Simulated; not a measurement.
# NaTiO2: one candidate of a structure search

Where does this trial cell of NaTiO2 go when cell and atoms are let free?

Computed with an electronic-structure code (DFT PBE, scalar-relativistic, plane waves, PAW, unless a step's input says otherwise).

1 further run of the same task is left out (it didn't finish).

### 1 The system as given

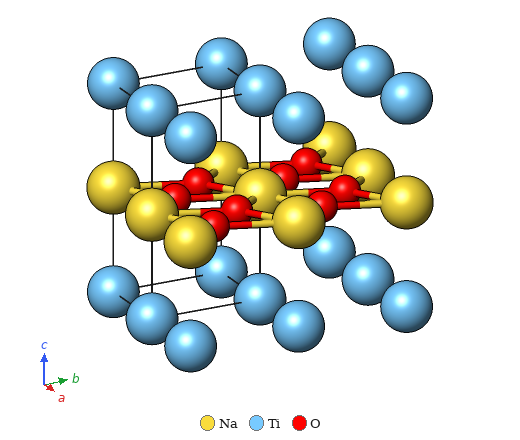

Start, viewed slightly off an axis; sodium yellow, titanium blue, oxygen red. 2×2×1 cells are drawn. Atoms on the faces are drawn again on the opposite ones.

As a file:

```xyz
4
Lattice="3.6631 0.0000 0.0000 -1.8316 3.1724 0.0000 0.0000 0.0000 5.1070" Properties=species:S:1:pos:R:3 pbc="T T T"
Na    0.0000    0.0000    2.5535
Ti    0.0000    0.0000    0.0000
O     0.0000    2.1149    2.5535
O     1.8316    1.0575    2.5535
```

Recipe of the guess: random cell by space group and Wyckoff sites (P6/mmm, No. 191). Its size is a rough estimate.

### 2 A first look at the guess

Input file input.yaml:

```yaml
crystal:
  lattice:
    - [3.66312621, 0.0, 0.0]
    - [-1.8315631, 3.17236035, 0.0]
    - [0.0, 0.0, 5.10697904]
  atoms:
    - { symbol: Na, position: [0.0, 0.0, 0.5] }
    - { symbol: Ti, position: [0.0, 0.0, 0.0], spin: 1.0 }
    - { symbol: O, position: [0.33333333, 0.66666667, 0.5] }
    - { symbol: O, position: [0.66666667, 0.33333333, 0.5] }
basis:
  ecutwfc: 420
kpoints:
  mp_grid: { grid: [6, 6, 4] }
hamiltonian:
  xc: pbe
scf:
  occupations: { method: gaussian, width: 0.1 }
  lower_state_search: "off"
output:
  forces: true
  stress: true
  eigenvalues: true
  populations: true
magnetization:
  spin_polarized: true
```

Launch:

```bash
$ dft run input.yaml --threads 1 --pin off --max-ram 2560MiB --backend cpu --events-out ev --progress --plain --runs-dir out
```

Output (excerpt; [...] marks lines left out):

```text
Warning: RAYON_NUM_THREADS=1 ignored (pool sized by the plan → 1); use --threads N
[...]
Pseudopotentials: kind: paw
Pseudopotential: Na, paw, valence charge 9, recommended cutoff 420 eV (normal), Na.paw
Pseudopotential: Ti, paw, valence charge 12, recommended cutoff 420 eV (normal), Ti.paw
Pseudopotential: O, paw, valence charge 6, recommended cutoff 420 eV (normal), O.paw
Functional definition: PBE
[...]
Crystal: 4 atoms, lattice volume = 59.347 Å³
Basis set: ecut = 420 eV, 1157 PW (Γ), exchange–correlation on 50×50×72 points (8 copies of the dense FFT grid, shifted against one another)
Bands: 21, of which v1, the nominal top of the filled ones, is band 17 counted from 1 (16 counted from 0)
Symmetry: 24 space group operations
[...]
Fermi energy:    6.522622 eV
[...]
--- Forces (eV/Å), atoms counted from 1 ---
  atom   1  Na    -0.00000000    -0.00000000     0.00000000
  atom   2  Ti     0.00000000    -0.00000000     0.00000000
  atom   3  O     -0.00000000    -0.00000000     0.00000000
  atom   4  O      0.00000000     0.00000000     0.00000000
[...]
--- Stress (GPa, compression-positive) ---
       10.776928       0.000000       0.000000
       -0.000000      10.776928       0.000000
        0.000000       0.000000       2.947599
  P = ⅓ Tr σ = 8.1672 GPa (81.672 kbar)
--- Band table (eV; the first three rows and the last of 42) ---
[... band rows left out ...]
[...]
--- Löwdin populations: 4 sites ---
  site symbol       q [e]    m [muB]
     0     Na      8.3452     0.0298
     1     Ti     11.2597     2.4718
     2      O      6.6097    -0.1655
     3      O      6.6097    -0.1655
  spilling = 0.005329 (of n_electrons = 33.000000)
```

Wall time 3.2 s (1 thread of AMD EPYC 9R45 (Zen 5), shared host); peak memory 0.38 GiB.

By site:

| atom | moment in the atom's sphere (μB) | Löwdin electrons |
| --- | --- | --- |
| Na1 | 0.01 | 8.35 |
| Ti2 | 1.76 | 11.26 |
| O3 | -0.15 | 6.61 |
| O4 | -0.15 | 6.61 |

The Löwdin counts miss 0.18 of the 33 electrons, which the atomic orbitals do not span, so they are no charges.

Read-out: pressure 8.2 GPa, largest force 0.00 eV/Å, gap on this mesh none (metal). A cheap, loose relaxation comes first.

### 3 Coarse relaxation

input.yaml: that of step 2 with these lines changed.

```diff
@@ -26 +26,6 @@
   spin_polarized: true
+relax:
+  adjacent_minimum: "off"
+  f_tol: 0.04
+  max_steps: 70
+  cell: { stress_tol: 0.4 }
```

Launch:

```bash
$ dft run input.yaml --threads 1 --pin off --max-ram 2560MiB --backend cpu --events-out ev --progress --plain --runs-dir out
```

Output:

```text
Warning: RAYON_NUM_THREADS=1 ignored (pool sized by the plan → 1); use --threads N
Engine: dft, x86_64-unknown-linux-gnu
Pseudopotentials: kind: paw
Pseudopotential: Na, paw, valence charge 9, recommended cutoff 420 eV (normal), Na.paw
Pseudopotential: Ti, paw, valence charge 12, recommended cutoff 420 eV (normal), Ti.paw
Pseudopotential: O, paw, valence charge 6, recommended cutoff 420 eV (normal), O.paw
Functional definition: PBE
  parameter kappa = 0.804
  parameter beta = 0.06672455060314922
  exchange = pbe_x(kappa = kappa, mu = beta*pi^2/3)
  correlation = pbe_c(beta = beta)
Crystal: 4 atoms, lattice volume = 59.347 Å³
Basis set: ecut = 420 eV, 1157 PW (Γ), exchange–correlation on 50×50×72 points (8 copies of the dense FFT grid, shifted against one another)
Bands: 21, of which v1, the nominal top of the filled ones, is band 17 counted from 1 (16 counted from 0)
Symmetry: 24 space group operations
Space group: P6/mmm (ITA 191), of the structure as read, at distance tolerance 3.9e-5 Å
Magnetic group: BNS 191.233 (UNI 1463), of the structure as read, at distance tolerance 3.9e-5 Å
k-points: 21 of 144
Non-local potential: Na, projectors of the file, l = 0: 3, l = 1: 2, l = 2: 1
Non-local potential: Ti, projectors of the file, l = 0: 3, l = 1: 2, l = 2: 3, l = 3: 1
Non-local potential: O, projectors of the file, l = 0: 2, l = 1: 2, l = 2: 1
PAW form: soft (Blöchl's): semilocal exchange-correlation on the pseudo side does not see the compensation charge
PAW one-centre angular grid: Na, 110 points (default); XC on 64 Gauss nodes
PAW one-centre angular grid: Ti, 590 points (default); XC on 64 Gauss nodes
PAW one-centre angular grid: O, 110 points (default); XC on 64 Gauss nodes
Initial density: superposition of atomic densities (chi_scale 0.1, normalization cell, long waves kept (reshape's long-wave potential 0.18 eV rms))
Starting moments: Σ|m| = 1 μB on 1 of 4 sites
Initial wavefunctions: pseudopotential atomic-orbital guess
Functional: x = pbe(κ = 0.804, μ = 0.2195149727645171), c = pbe(β = 0.06672455060314922)
SCF iter   1: F=—  HF=-5128.370284 eV  |F-HF|=—  |Δ(HF+E_count)|=         —  Δρ=2.88e-1 (↑2.88e-1 ↓2.81e-1)  dr2=3.80e2  dr2_m=3.99e-2  M=1.095 μB ∫|m|=1.200 μB  β_m=1.00  ethr=3.10e-3  ⟨swp⟩=5.0  Hψ=3349  notcnv=0
preconditioner: auto → Kerker (q_TF=auto, 2.474 Å⁻¹)  [metal: Δε(μ)=0.006 eV  Ē_g=5.744 eV  σ=0.100 eV  W_gap=0.03  n_scr=22 (ndim 8)  ℏωp=19.9 eV  f_vac=0.000  D(μ)=5.14/eV (n_scr^D=54)]
spin=Collinear: Kerker preconditioning applied to the charge; magnetization (m = ρ↑ − ρ↓) channel mixes plain (no charge-response kernel on spin).
SCF iter   2: F=—  HF=-5128.057972 eV  |F-HF|=—  |Δ(HF+E_count)|=   3.12e-1  Δρ=1.85e-1 (↑1.85e-1 ↓1.51e-1)  dr2=9.34e1  dr2_m=4.65e-1  M=0.023 μB ∫|m|=0.043 μB  β_m=0.30  ethr=3.10e-3  ⟨swp⟩=4.0  Hψ=2567  notcnv=0  defer=9
preconditioner: auto → Resta (q_TF=auto, 2.474 Å⁻¹)  ε∞=6.1  [insulator: Δε(μ)=0.126 eV  Ē_g=7.727 eV  σ=0.100 eV  W_gap=0.54  n_scr=22 (ndim 8)  ℏωp=17.4 eV  f_vac=0.000  D(μ)=0.31/eV (n_scr^D=0)  ε∞_Penn≈6.1]
spin=Collinear: Resta preconditioning applied to the charge; magnetization (m = ρ↑ − ρ↓) channel mixes plain (no charge-response kernel on spin).
SCF iter   3: F=—  HF=-5116.390783 eV  |F-HF|=—  |Δ(HF+E_count)|=    1.17e1  Δρ=1.29e-1 (↑1.29e-1 ↓1.03e-1)  dr2=5.66e1  dr2_m=2.05e-1  M=0.101 μB ∫|m|=0.110 μB  β_m=0.30  ethr=3.10e-3  ⟨swp⟩=3.2  Hψ=2255  notcnv=0  defer=13
SCF iter   4: F=—  HF=-5112.192234 eV  |F-HF|=—  |Δ(HF+E_count)|=    4.20e0  Δρ=4.05e-2 (↑4.05e-2 ↓3.83e-2)  dr2=3.87e0  dr2_m=6.13e-2  M=0.911 μB ∫|m|=0.912 μB  β_m=1.00  ethr=3.10e-3  ⟨swp⟩=3.0  Hψ=2184  notcnv=0  defer=10
SCF iter   5: F=—  HF=-5111.970828 eV  |F-HF|=—  |Δ(HF+E_count)|=   2.21e-1  Δρ=2.43e-2 (↑2.32e-2 ↓2.43e-2)  dr2=1.29e0  dr2_m=7.14e-3  M=0.968 μB ∫|m|=1.065 μB  β_m=1.00  ethr=3.10e-3  ⟨swp⟩=2.0  Hψ=1403  notcnv=0
SCF iter   6: F=—  HF=-5112.385162 eV  |F-HF|=—  |Δ(HF+E_count)|=   4.14e-1  Δρ=8.98e-2 (↑8.98e-2 ↓2.42e-2)  dr2=1.07e1  dr2_m=8.30e-1  M=1.983 μB ∫|m|=2.286 μB  β_m=1.00  ethr=3.10e-3  ⟨swp⟩=3.1  Hψ=2187  notcnv=0  defer=1
SCF iter   7: F=—  HF=-5111.864224 eV  |F-HF|=—  |Δ(HF+E_count)|=   5.21e-1  Δρ=2.19e-2 (↑2.19e-2 ↓9.88e-3)  dr2=5.79e-1  dr2_m=4.53e-2  M=2.226 μB ∫|m|=2.511 μB  β_m=1.00  ethr=3.10e-3  ⟨swp⟩=5.4  Hψ=5754  notcnv=0
automatic band count: the SCF goes on with 25 bands, as 21 were too few: the levels above may hold too much charge
SCF iter   8: F=—  HF=-5111.889537 eV  |F-HF|=—  |Δ(HF+E_count)|=   2.53e-2  Δρ=7.81e-3 (↑7.81e-3 ↓5.63e-3)  dr2=2.56e-2  dr2_m=1.70e-2  M=2.215 μB ∫|m|=2.547 μB  β_m=0.30  ethr=1.75e-3  ⟨swp⟩=2.0  Hψ=1622  notcnv=0  defer=78
Mixer restart at iter 8: flushing history
spin-set hold released at iteration 8 (site moments contracting): the magnetisation degrees of freedom join the quasi-Newton model from the next iteration; the mixer history was flushed
SCF iter   9: F=—  HF=-5111.953113 eV  |F-HF|=—  |Δ(HF+E_count)|=   6.36e-2  Δρ=7.68e-3 (↑7.68e-3 ↓5.25e-3)  dr2=3.83e-2  dr2_m=1.61e-2  M=2.171 μB ∫|m|=2.544 μB  β_m=0.55  ethr=7.76e-5  ⟨swp⟩=2.1  Hψ=1328  notcnv=0  defer=78
SCF iter  10: F=—  HF=-5112.031503 eV  |F-HF|=—  |Δ(HF+E_count)|=   7.84e-2  Δρ=1.68e-2 (↑1.68e-2 ↓7.33e-3)  dr2=4.63e-1  dr2_m=2.93e-2  M=2.432 μB ∫|m|=2.794 μB  β_m=0.24  ethr=7.76e-5  ⟨swp⟩=2.1  Hψ=1526  notcnv=0  defer=78  recentre
SCF iter  11: F=—  HF=-5112.014116 eV  |F-HF|=—  |Δ(HF+E_count)|=   1.74e-2  Δρ=5.70e-3 (↑5.70e-3 ↓2.80e-3)  dr2=8.72e-3  dr2_m=7.37e-3  M=2.252 μB ∫|m|=2.665 μB  β_m=0.39  ethr=7.76e-5  ⟨swp⟩=2.0  Hψ=1516  notcnv=0  defer=78
SCF iter  12: F=—  HF=-5112.053986 eV  |F-HF|=—  |Δ(HF+E_count)|=   3.99e-2  Δρ=3.65e-3 (↑3.65e-3 ↓1.77e-3)  dr2=7.80e-3  dr2_m=2.92e-3  M=2.245 μB ∫|m|=2.770 μB  β_m=0.51  ethr=2.64e-5  ⟨swp⟩=2.0  Hψ=2003  notcnv=0  defer=78
SCF iter  13: F=—  HF=-5112.056585 eV  |F-HF|=—  |Δ(HF+E_count)|=   2.60e-3  Δρ=2.47e-3 (↑2.47e-3 ↓1.57e-3)  dr2=4.42e-3  dr2_m=1.64e-3  M=2.248 μB ∫|m|=2.828 μB  β_m=0.75  ethr=2.36e-5  ⟨swp⟩=2.0  Hψ=1686  notcnv=0  defer=78
SCF iter  14: F=—  HF=-5112.057008 eV  |F-HF|=—  |Δ(HF+E_count)|=   4.22e-4  Δρ=9.89e-4 (↑9.89e-4 ↓8.38e-4)  dr2=5.63e-4  dr2_m=3.69e-4  M=2.241 μB ∫|m|=2.836 μB  β_m=0.88  ethr=1.34e-5  ⟨swp⟩=1.5  Hψ=1128  notcnv=0  defer=80
SCF iter  15: F=—  HF=-5112.057234 eV  |F-HF|=—  |Δ(HF+E_count)|=   2.27e-4  Δρ=4.64e-4 (↑4.64e-4 ↓2.84e-4)  dr2=6.57e-5  dr2_m=7.26e-5  M=2.233 μB ∫|m|=2.861 μB  β_m=0.94  ethr=1.70e-6  ⟨swp⟩=2.7  Hψ=1521  notcnv=0  defer=80
SCF iter  16: F=—  HF=-5112.057335 eV  |F-HF|=—  |Δ(HF+E_count)|=   1.00e-4  Δρ=4.70e-4 (↑4.70e-4 ↓2.76e-4)  dr2=4.36e-4  dr2_m=2.53e-5  M=2.226 μB ∫|m|=2.880 μB  β_m=0.94  ethr=1.99e-7  ⟨swp⟩=2.0  Hψ=1685  notcnv=0  defer=80
SCF iter  17: F=—  HF=-5112.057333 eV  |F-HF|=—  |Δ(HF+E_count)|=   2.20e-6  Δρ=9.34e-5 (↑8.30e-5 ↓9.34e-5)  dr2=2.48e-5  dr2_m=1.52e-6  M=2.226 μB ∫|m|=2.873 μB  β_m=0.95  ethr=1.99e-7  ⟨swp⟩=2.1  Hψ=1529  notcnv=0  defer=80
SCF iter  18: F=—  HF=-5112.057334 eV  |F-HF|=—  |Δ(HF+E_count)|=   1.45e-6  Δρ=1.71e-5 (↑1.71e-5 ↓1.39e-5)  dr2=5.20e-7  dr2_m=5.55e-8  M=2.226 μB ∫|m|=2.870 μB  β_m=0.88  ethr=7.51e-8  ⟨swp⟩=1.0  Hψ=979  notcnv=0  defer=80
iter 19 did not close the SCF: its close was put off for a magnetic moment that had not settled (scf_convergence_deferred on its scf_iter line)
SCF iter  19: F=-5112.057334 eV  HF=-5112.057334 eV  |F-HF|=4.05e-8  |Δ(HF+E_count)|=   3.43e-8  Δρ=7.84e-6 (↑7.84e-6 ↓2.60e-6)  dr2=5.41e-8  dr2_m=8.46e-9  M=2.226 μB ∫|m|=2.869 μB  β_m=0.85  ethr=3.03e-10  ⟨swp⟩=7.5  Hψ=4267  notcnv=0
SCF iter  20: F=-5112.057334 eV  HF=-5112.057334 eV  |F-HF|=7.54e-9  |Δ(HF+E_count)|=   3.29e-9  Δρ=2.48e-6 (↑2.48e-6 ↓1.17e-6)  dr2=1.11e-8  dr2_m=5.28e-10  M=2.226 μB ∫|m|=2.869 μB  ethr=1.64e-10  ⟨swp⟩=1.6  Hψ=2905  notcnv=0
SCF 1 converged in 20 iterations: F = -5112.057334 eV  dr2 = 1.11e-8
relax step   1: F+E_penalty+E_count = -5112.05733405 eV  Δ(F+E_penalty+E_count) = +0.000e0 eV  max|allowed force component| = 8.789e-17 eV/Å  Δτ_max = 0.0000 Å  P = +8.167 GPa  Ω = 59.347 Å³  (20 SCF iters, dr2 threshold 1.00e-7 eV, accepted)
[... 21 lines left out ...]
relax step   2: F+E_penalty+E_count = -5112.17103796 eV  Δ(F+E_penalty+E_count) = -1.137e-1 eV  max|allowed force component| = 1.388e-17 eV/Å  Δτ_max = 0.0000 Å  P = +4.047 GPa  Ω = 62.410 Å³  energy of the carried Pulay correction = -7.331e-3 eV  (10 SCF iters, dr2 threshold 4.00e-7 eV, accepted)
[... 19 lines left out ...]
relax step   3: F+E_penalty+E_count = -5112.21356550 eV  Δ(F+E_penalty+E_count) = -4.253e-2 eV  max|allowed force component| = 1.850e-16 eV/Å  Δτ_max = 0.0000 Å  P = +0.462 GPa  Ω = 65.566 Å³  energy of the carried Pulay correction = -1.443e-2 eV  (11 SCF iters, dr2 threshold 4.00e-7 eV, accepted)
[... 14 lines left out ...]
relax step   4: F+E_penalty+E_count = -5112.21434509 eV  Δ(F+E_penalty+E_count) = -7.796e-4 eV  max|allowed force component| = 7.401e-17 eV/Å  Δτ_max = 0.0000 Å  P = +0.007 GPa  Ω = 65.902 Å³  energy of the carried Pulay correction = -1.511e-2 eV  (8 SCF iters, dr2 threshold 4.00e-7 eV, accepted)
[... 15 lines left out ...]
relax step   5: F+E_penalty+E_count = -5112.24226227 eV  Δ(F+E_penalty+E_count) = -2.792e-2 eV  max|allowed force component| = 4.626e-17 eV/Å  Δτ_max = 0.0000 Å  P = +0.674 GPa  Ω = 65.902 Å³  stress off target by 8.45e-1 GPa  SCF on the basis re-selected at this cell (its energy is not comparable with the rows above)  (9 SCF iters)
[... 14 lines left out ...]
relax step   6: F+E_penalty+E_count = -5112.24228981 eV  Δ(F+E_penalty+E_count) = -2.754e-5 eV  max|allowed force component| = 2.035e-16 eV/Å  Δτ_max = 0.0000 Å  P = +0.086 GPa  Ω = 66.649 Å³  energy of the carried Pulay correction = -1.762e-3 eV  (7 SCF iters, dr2 threshold 4.00e-7 eV, accepted)
[... 11 lines left out ...]
relax step   7: F+E_penalty+E_count = -5112.24398885 eV  Δ(F+E_penalty+E_count) = -1.699e-3 eV  max|allowed force component| = 1.480e-16 eV/Å  Δτ_max = 0.0000 Å  P = +0.098 GPa  Ω = 66.649 Å³  stress off target by 1.12e-1 GPa  SCF on the basis re-selected at this cell (its energy is not comparable with the rows above)  (7 SCF iters)
basis re-selected at this cell: Δ(F+E_penalty+E_count) = -1.699e-3 eV, ΔP = +0.011 GPa vs the last step (what re-selecting the basis moved, of the pressure what is left beyond the Pulay correction that the steps carried, after the strain that the cell walked since its last selection, with what the two solves' SCF thresholds leave and, on support functions, any second-order correction that the steps lacked; it is no measure of the basis error at this ecutwfc). This SCF's stress stands 1.12e-1 GPa from its target on what of the cell is left free (relax.cell.stress_tol is 4.00e-1 GPa) and its largest allowed force component is 1.48e-16 eV/Å (relax.f_tol is 4.00e-2 eV/Å): within both
SCF converged after 7 iterations
Magnetization: 2.2841 μB (17.6420 up, 15.3580 down)
Absolute magnetization: 2.8878 μB (∫|ρ↑−ρ↓|, with the PAW one-centre terms)
Spin contamination: 0.2294 ħ² per cell (⟨S²⟩ above its minimum at these occupations)
Per-site moments (μB) at R_I (Å): [(0.012002781188655224, 0.9124970126199156), (1.8313605967108304, 1.0812343713422254), (-0.14158199768559593, 0.9124970126199156), (-0.14158199768559582, 0.9124970126199156)]
Free energy (F): -5112.243989 eV
Harris-Foulkes:  -5112.243989 eV  (|F-HF|=7.64e-11)
Internal energy: -5112.219453 eV  (E = F + TS)
E sigma→0 (E₀):  -5112.231721 eV
Entropy (-TS):   -0.024535 eV (-6.134 meV/atom)
Fermi energy:    5.263578 eV
--- Per-component energies (eV) ---
  E_band       = -469.416375
  E_kinetic    = 730.666000
  E_local      = -3262.282366  (includes V_loc(G=0)·N_el)
  E_nonlocal   = 228.368528
  E_hartree    = 1234.234876
  E_xc         = -278.485165
  E_vxc        = -352.739962  (∫ρ·V_xc dr)
  E_paw        = -1626.640303  (= ΣΔE_a)
  E_vpaw       = -281.902094  (= ΣTr[D̂ρ^β])
  E_aug_tail   = 0.004525  (compensation charges beyond the density's cutoff)
  E_ewald      = -2138.085549
  E_smearing   = -0.024535  (= −TS)
  E_closure    = -0.000000  (closes the sum)
  Σ components = -5112.243989   (vs F -5112.243989, Δ=0.00e0)
--- Forces (eV/Å), atoms counted from 1 ---
  atom   1  Na     0.00000000     0.00000000     0.00000000
  atom   2  Ti    -0.00000000     0.00000000     0.00000000
  atom   3  O     -0.00000000     0.00000000     0.00000000
  atom   4  O      0.00000000    -0.00000000    -0.00000000
  max |Σ_I F_I| component: 5.55e-17 eV/Å
--- Stress (GPa, compression-positive) ---
        0.112158      -0.000000      -0.000000
        0.000000       0.112158       0.000000
       -0.000000       0.000000       0.068415
  P = ⅓ Tr σ = 0.0976 GPa (0.976 kbar)
--- Band table (eV; the first three rows and the last of 42) ---
  k-point 0 ↑: bands = ["-52.9236", "-45.0692", "-29.3300", "-29.1644", "-29.1644", "-17.2697", "-16.9053", "-16.9053", "-12.6751", "-9.6971", "1.8254", "1.8548", "1.8548", "2.4596", "4.4718", "4.8309", "5.0530", "5.0530", "5.2190", "5.2190", "5.7010", "5.7010", "10.6977", "15.8070", "15.8916"]
  k-point 1 ↑: bands = ["-52.9235", "-45.0695", "-29.3273", "-29.1644", "-29.1644", "-17.2797", "-16.9056", "-16.9056", "-12.6709", "-9.6968", "1.0566", "1.8671", "1.8671", "3.4230", "4.8158", "4.8829", "5.0271", "5.0271", "5.0798", "5.0798", "5.8790", "5.8790", "9.5257", "15.6908", "15.6908"]
  k-point 2 ↑: bands = ["-52.9234", "-45.0698", "-29.3246", "-29.1643", "-29.1643", "-17.2898", "-16.9058", "-16.9058", "-12.6667", "-9.6964", "0.6931", "1.8792", "1.8792", "3.8177", "4.7992", "4.9860", "4.9860", "5.0011", "5.0011", "5.8512", "6.0127", "6.0127", "8.1098", "15.5018", "15.5018"]
  k-point 20 ↓: bands = ["-51.0830", "-45.0536", "-27.5946", "-27.2891", "-27.2891", "-17.2438", "-17.0104", "-17.0104", "-11.4303", "-11.4303", "0.5589", "2.9537", "2.9537", "3.4862", "3.4862", "6.1140", "6.5566", "6.5566", "6.9640", "6.9640", "7.1586", "8.8934", "10.3734", "10.3734", "11.9716"]
--- Relaxed structure (5 steps of the walk, 5 accepted, 2 SCFs on fresh bases) ---
  F+E_penalty+E_count = -5112.24398885 eV   max|allowed force component| = 1.480e-16 eV/Å   (the final SCF, on the basis selected at the relaxed cell)
  cell:  # Å, volume = 66.6489 Å³
    - [3.831493788151547, -3.0194345248889113e-9, 0.0]
    - [-1.9157468914608664, 3.3181709564912296, 0.0]
    - [0.0, 0.0, 5.24234846711382]
  atoms:
    - { symbol: Na, position: [-6.463699059914504e-35, -3.2884412193518926e-35, 0.5] }
    - { symbol: Ti, position: [3.1843385961628284e-35, -1.5177420956270196e-35, 0.0] }
    - { symbol: O, position: [0.3333333333333333, 0.6666666666666667, 0.5] }
    - { symbol: O, position: [0.6666666666666665, 0.33333333333333337, 0.5] }
--- Löwdin populations: 4 sites ---
  site symbol       q [e]    m [muB]
     0     Na      8.3574     0.0300
     1     Ti     11.2387     2.5148
     2      O      6.6150    -0.1555
     3      O      6.6150    -0.1555
  spilling = 0.005270 (of n_electrons = 33.000000)
```

Wall time 13 s (1 thread of AMD EPYC 9R45 (Zen 5), shared host); peak memory 0.41 GiB.

Relaxation path:

```csv
step,E - E(step 1) (eV/cell),largest force component (eV/Å),pressure (GPa),volume (Å³)
1,0.0000,0.0000,8.17,59.35
2,-0.1137,0.0000,4.05,62.41
3,-0.1562,0.0000,0.46,65.57
4,-0.1570,0.0000,0.01,65.90
5,-0.1849,0.0000,0.67,65.90
6,-0.1850,0.0000,0.09,66.65
7,-0.1867,0.0000,0.10,66.65
```

Step 1 is the start. Steps 5, 7 each repeat the geometry before them on a plane-wave basis chosen anew, so the energy can jump there without any move.

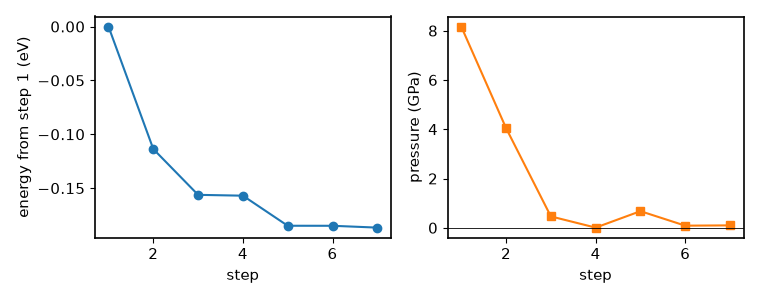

Energy and pressure along the relaxation.

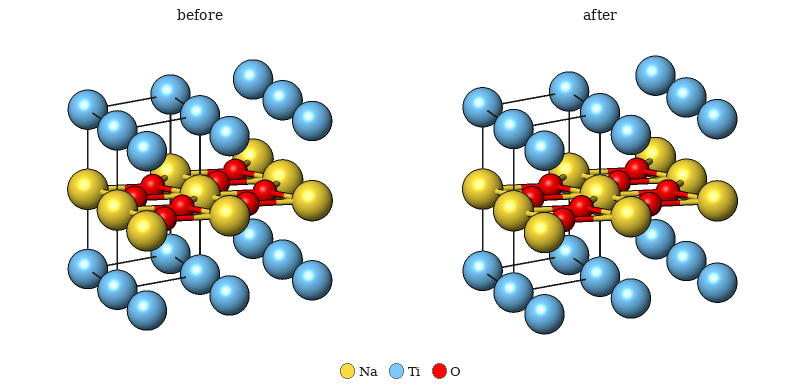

The structure before (left) and after (right) the relaxation, drawn at the same scale.

|  | before | after | change |
| --- | --- | --- | --- |
| a (Å) | 3.663 | 3.831 | +4.6 % |
| b (Å) | 3.663 | 3.831 | +4.6 % |
| c (Å) | 5.107 | 5.242 | +2.7 % |
| volume (Å³/atom) | 14.84 | 16.66 | +12.3 % |
| shortest distance (Å) | 2.115 | 2.212 | +4.6 % |
| space group (0.01 Å) | P6/mmm | P6/mmm | same |

The run keeps the 24 symmetry operations of the start, so it could not have lowered the symmetry.

Site by site:

| atom | moment in the atom's sphere (μB) | Löwdin electrons |
| --- | --- | --- |
| Na1 | 0.01 | 8.36 |
| Ti2 | 1.83 | 11.24 |
| O3 | -0.14 | 6.62 |
| O4 | -0.14 | 6.62 |

The Löwdin counts miss 0.17 of the 33 electrons, which the atomic orbitals do not span, so they are no charges.

(Continued in part 2 of 2.)
